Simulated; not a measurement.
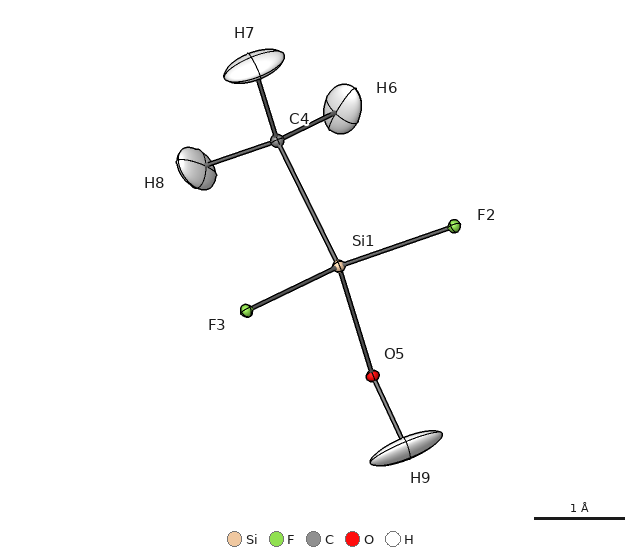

Displacement ellipsoids at the 50 % level, from the internal vibrations of the free molecule (harmonic, no overall translation or rotation; no half-axis is drawn under 0.075 Å). Vibrations computed with RKS PBE0-D4/def2-TZVP. Temperature: 0 K (zero-point motion alone).

> Which atom has the largest mean-square displacement?

H9, with U_eq = 0.0360 Å².

> Does H9 move more along its bond or across it?

Across it: the root-mean-square amplitude is 0.075 Å along the bond and up to 0.281 Å across, since bending and torsion are softer than stretching.

Give the displacement parameters, one line for each set of equivalent atoms.

```json
{"atom": "Si1", "U_eq (Å²)": "0.00071", "rms amplitudes (Å)": "0.026, 0.027, 0.027"}
{"atom": "F2, F3", "U_eq (Å²)": "0.0014", "rms amplitudes (Å)": "0.034, 0.037, 0.042"}
{"atom": "C4", "U_eq (Å²)": "0.0018", "rms amplitudes (Å)": "0.042, 0.043, 0.043"}
{"atom": "O5", "U_eq (Å²)": "0.0016", "rms amplitudes (Å)": "0.036, 0.041, 0.042"}
{"atom": "H6, H8", "U_eq (Å²)": "0.0275", "rms amplitudes (Å)": "0.082, 0.149, 0.232"}
{"atom": "H7", "U_eq (Å²)": "0.0275", "rms amplitudes (Å)": "0.081, 0.149, 0.232"}
{"atom": "H9", "U_eq (Å²)": "0.0360", "rms amplitudes (Å)": "0.075, 0.154, 0.281"}
```

Time and hardware: the PBE0-D4/def2-TZVP vibrational analysis behind this (9 atoms in its input) took 27 s on one NVIDIA H100 GPU, with 4 threads of AMD EPYC 7R13. Command: `dft run in.yaml --threads 4 --pin off --events-out ev --progress --plain --max-ram 46080MiB --backend cuda --devices 0, --max-vram 37GiB`. The host and GPU were shared with other jobs. The program was a development build.
